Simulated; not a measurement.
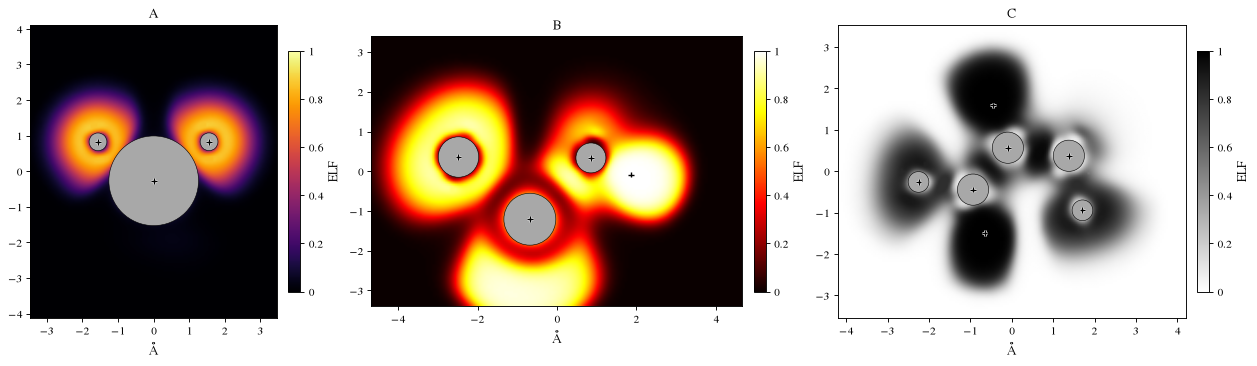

The electron localisation function of 3 systems, each on a plane through atoms (crosses mark nuclei in the plane; grey discs cover the cores).

Level of theory: RKS PBE0-D4/def2-TZVPP.

System 1: F3H2NZr (SMILES [NH2][Zr]([F])([F])[F]), the plane of atoms F4, Zr2 and F5. Geometry: PBE0-D4/def2-TZVP; core potentials replace the inner electrons of Zr.

```xyz
7

N    -0.6180    0.8120    0.7097
Zr    0.3704   -0.5230   -0.4320
F     1.6254   -1.4421    0.6672
F    -0.9257   -1.6543   -1.2447
F     1.3647    0.3967   -1.7767
H    -1.6040    1.0262    0.6382
H    -0.2129    1.3845    1.4383
```

System 2: CH3ClSn, the plane of atoms C1, Sn2 and Cl3. Geometry: PBE0-D4/def2-TZVP; core potentials replace the inner electrons of Sn.

```yaml
atoms:
  - { symbol: C, position_ang: [-0.3879, 0.4751, -0.3115] }
  - { symbol: Sn, position_ang: [0.0597, -0.5061, 1.5798] }
  - { symbol: Cl, position_ang: [1.7143, -1.9328, 0.6311] }
  - { symbol: H, position_ang: [-0.6823, -0.2786, -1.0471] }
  - { symbol: H, position_ang: [0.5193, 0.9595, -0.6844] }
  - { symbol: H, position_ang: [-1.1811, 1.2189, -0.2142] }
```

System 3: C3H3F3, the plane of atoms C3, C4 and F6. Geometry: PBE0-D4/def2-TZVP.

```xyz
9

F     1.5061   -2.0815   -0.0552
C     1.0608   -0.8369    0.0889
C    -0.2037   -0.5254   -0.1194
C    -0.7143    0.8604    0.0429
F    -1.2850    1.2849   -1.1180
F     0.2860    1.7269    0.3427
H     1.8358   -0.1424    0.3886
H    -0.9216   -1.2817   -0.4135
H    -1.4756    0.9493    0.8260
```

**Which map belongs to which system?**

Panel A is system 1, F3H2NZr: the plane holds Zr and F. Zr–F (1.90 Å): the ELF peaks at about 0.85 in the valence shell of F, 0.5 Å from its nucleus, and drops to about 0.25 between the two atoms. Panel B is system 2, CH3ClSn: the plane holds C, Sn, Cl and H. C–Sn (2.18 Å): the ELF peaks at about 0.90 in the valence shell of C, 0.7 Å from its nucleus, and drops to about 0.20 between the two atoms. Panel C is system 3, C3H3F3: the plane holds F, C and H. C–C (1.32 Å): the ELF peaks at about 0.90 between the atoms; a short, multiple covalent bond.

Time and hardware: 3 timed runs behind this (PBE0-D4/def2-TZVPP single point; inputs of 6 to 9 atoms) needed 1.1 to 1.9 s of wall time each, on 4 threads of Arm Neoverse V2. Launch command: `dft run in.yaml --threads 4 --pin off --events-out ev --progress --plain --max-ram 10444MiB`. The hosts were shared, and the program was a development build.
